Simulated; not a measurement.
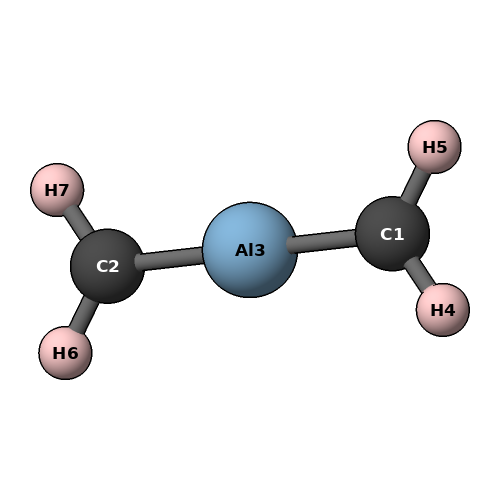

The questions are on Mulliken charges. State: neutral, doublet. The geometry was computed by an optimisation with PBE0-D4/def2-TZVP. No frequency run is at hand to confirm it as a minimum. Method: UKS PBE0-D4/def2-TZVP.

List the Mulliken charges.

```json
{"atom": "C1", "value (e)": "−0.45"}
{"atom": "C2", "value (e)": "−0.45"}
{"atom": "Al3", "value (e)": "0.30"}
{"atom": "H4", "value (e)": "0.15"}
{"atom": "H5", "value (e)": "0.15"}
{"atom": "H6", "value (e)": "0.15"}
{"atom": "H7", "value (e)": "0.15"}
```

Mulliken values depend strongly on the basis set and can even reverse the polarity of a bond.

Cost: the PBE0-D4/def2-TZVP run behind this (7 atoms in its input) took 17 s on 2 threads of Arm Neoverse V1. The host was shared, and the program was a development build.
